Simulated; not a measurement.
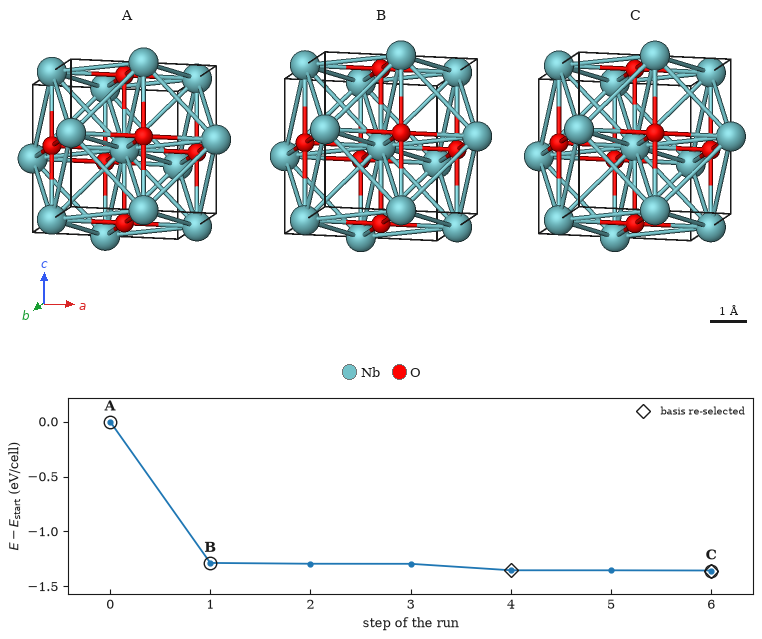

Frames of a relaxation of crystalline Nb4O3 (a generated structure, set up in Pm-3m) (coarse preliminary run), marked on the history of the run. Style: ball-and-stick. Shown: the cell of the calculation, from a free direction.

These are results of an electronic-structure code, DFT PBE, scalar-relativistic, plane waves, PAW, not measurements. (plane-wave cutoff 420 eV; k-point mesh 4 × 4 × 4; occupations gaussian; smearing width 0.1 eV; no spin polarisation; cell and atoms relaxed; force threshold 0.04 eV/Å; at most 70 steps)

> Describe the path.

Over 4 accepted moves (6 points after the start) the energy falls by 1.356 eV per cell of the calculation. All forces vanish by symmetry, so only the cell relaxes. The pressure goes from 44.87 to 0.06 GPa. At 2 points the geometry stayed and the basis and grid were re-selected for the new cell (energy shift of 58.9 meV per cell of the calculation at most each time). The atoms keep their places relative to the cell (all moves are under 0.005 Å). The drawn cell changes as follows: a = b = c 4.206 → 4.403 Å (+4.7 %); the volume changes by +14.7 %. Some distances before and after: Nb–Nb 2.974 → 3.114 Å, Nb–O 2.103 → 2.202 Å. The space group stays Pm-3m (No. 221). Energy changes below include the shifts from bases selected anew. From step 0 to 1: volume +15.3 %, energy −1.287 eV per cell of the calculation. From step 1 to 6: volume −0.5 %, energy −68.9 meV per cell of the calculation.

| step | E − E(0), meV/atom | pressure, GPa | volume, Å³/atom | note |
| --- | --- | --- | --- | --- |
| 0 | 0.00 | 44.87 | 10.629 |  |
| 1 | -183.83 | -2.35 | 12.260 |  |
| 2 | -184.88 | -0.46 | 12.168 |  |
| 3 | -184.96 | 0.01 | 12.145 |  |
| 4 | -193.38 | 1.06 | 12.145 | same geometry, new basis |
| 5 | -193.42 | 0.05 | 12.196 |  |
| 6 | -193.67 | 0.06 | 12.196 | same geometry, new basis |

Limits of the set-up: the k-point mesh may be coarse for a cell with partly filled bands.

Cost: the PBE cell relaxation behind this (7 atoms in its input) took 15 s on one thread of Arm Neoverse V1, with a peak memory of 0.34 GiB. Launch command: `dft run input.yaml --threads 1 --pin off --max-ram 2048MiB --backend cpu --events-out ev --progress --plain --runs-dir out`. The host was shared, so the time is rough. The program was a development build.
